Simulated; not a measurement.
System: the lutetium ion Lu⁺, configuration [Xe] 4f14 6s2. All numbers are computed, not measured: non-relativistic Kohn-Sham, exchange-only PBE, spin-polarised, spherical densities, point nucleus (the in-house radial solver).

```
Z 71
configuration [Xe] 4f14 6s2
relativity non-relativistic
functional pbe,
spin polarised
nucleus point
```

Wanted: the electron density ρ(r) on a logarithmic scale.

The density falls from 230000 electrons/bohr³ at the inner end (r = 0.00071 bohr) to 0.001 at r = 4.83 bohr, a common measure of the size of an atom or ion. The highest occupied orbital, 6s (⟨r⟩ = 3.54 bohr, −9.62 eV), is also the most diffuse and sets the fall-off far out: over the last part drawn ln ρ falls by 1.5 per bohr, against 2√(−2ε) = 1.7 for the pure exponential. At the nucleus d ln ρ/dr is −140 per bohr, near the cusp value −2Z = −142. The steps in the slope mark the shells; the radial density has its minima at 0.028, 0.11 and 0.32 bohr.

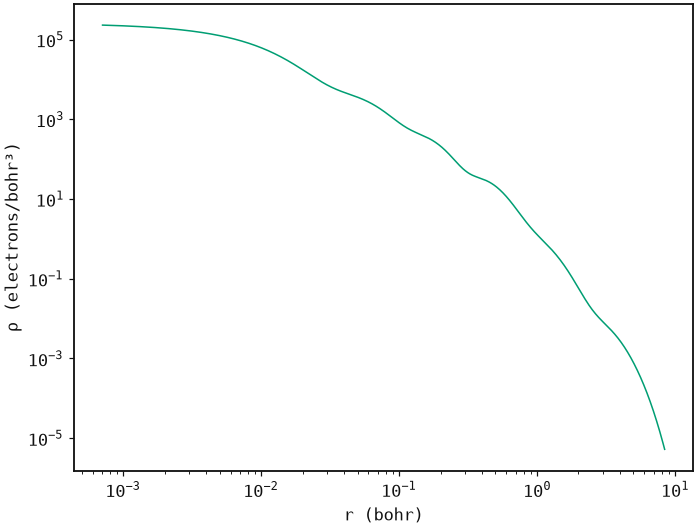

Timing: the run behind this took 0.3 s of wall time on one thread (processor not recorded).
